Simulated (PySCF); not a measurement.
C3H12O2Si3

Input file:

```
{"job": {"kind": "nmr", "xc": "PBE0", "basis": "pcSseg-1", "pop": false}, "charge": 0, "multiplicity": 1}
C     -1.677717    -0.430751    -1.140497
C     -2.429352    -0.074399    -0.017029
C     -2.838836     1.247816     0.218862
Si    -0.691193     0.982661     0.247919
O     -0.734187     1.337434     1.847557
O      0.709487     0.117491     0.133347
Si     2.028295    -0.550072     0.801803
Si     3.249683    -1.367146    -0.962712
H     -1.829108     0.100453    -2.063932
H     -1.336194    -1.445928    -1.244135
H     -2.519739    -0.789575     0.789453
H     -3.404792     1.454920     1.109489
H     -3.086679     1.864526    -0.628013
H     -0.463996     2.045159    -0.703504
H      0.063406     1.291712     2.372564
H      1.567785    -1.541601     1.790648
H      2.661423     0.511504     1.609723
H      2.566480    -2.396229    -1.759021
H      3.686367    -0.351850    -1.929550
H      4.478868    -2.006125    -0.472972
```

Launched as:

```sh
OMP_NUM_THREADS=1 python ens_run.py task.json out
```

Geometry: GFN2-xTB.

Computed with PBE0/pcSseg-1, SCF density, gas phase, non-relativistic (PySCF).

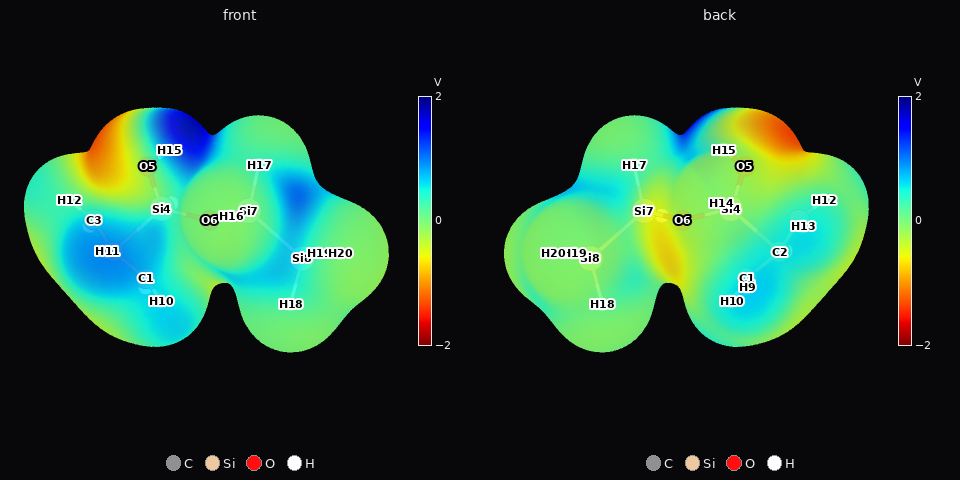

Figure 1. The molecular electrostatic potential painted on the density surface at 0.001 e/bohr³, seen from the front and from behind; the colour scale runs from red (negative) to blue (positive).

Describe the electrostatic potential map.

The most negative region (about −1.3 V) lies over O5, the most positive (about +1.7 V) over H15. O5 is a likely acceptor of a hydrogen bond.

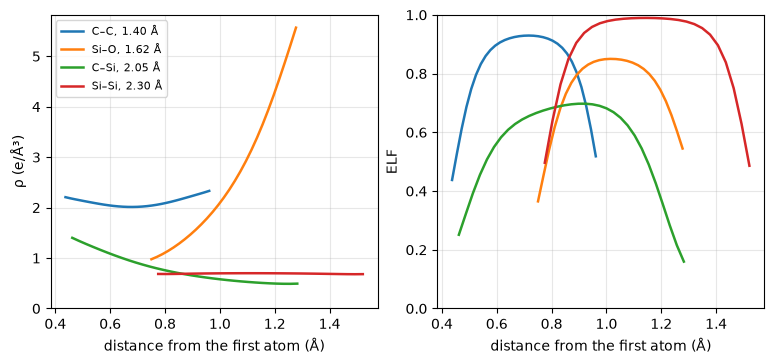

Figure 2. Electron density and ELF along straight lines between neighbouring atoms. The curves leave out the atomic cores.

What can be read from the curves?

C–C (1.40 Å): ρ is about 2 e/Å³ halfway; the ELF peaks at about 0.95 between the atoms; localised, covalent bonding.
Si–O (1.62 Å): ρ at the midpoint is about 1.1 e/Å³; the ELF peaks at about 0.85 between the atoms: a polar covalent bond.
C–Si (2.05 Å): ρ is about 0.56 e/Å³ halfway, with its minimum of 0.49 e/Å³ about 1.3 Å from C; the ELF peaks at about 0.70 between the atoms.
Si–Si (2.30 Å): the density is about 0.7 e/Å³ at the midpoint; the ELF peaks at about 1 between the atoms, as expected for localised, covalent bonding.

The PBE0/pcSseg-1 NMR shielding run behind this (20 atoms in its input) took 44 s (wall time) on one thread of Arm Neoverse V2, with a peak memory of 1 GiB. The host was shared, so the time is rough.
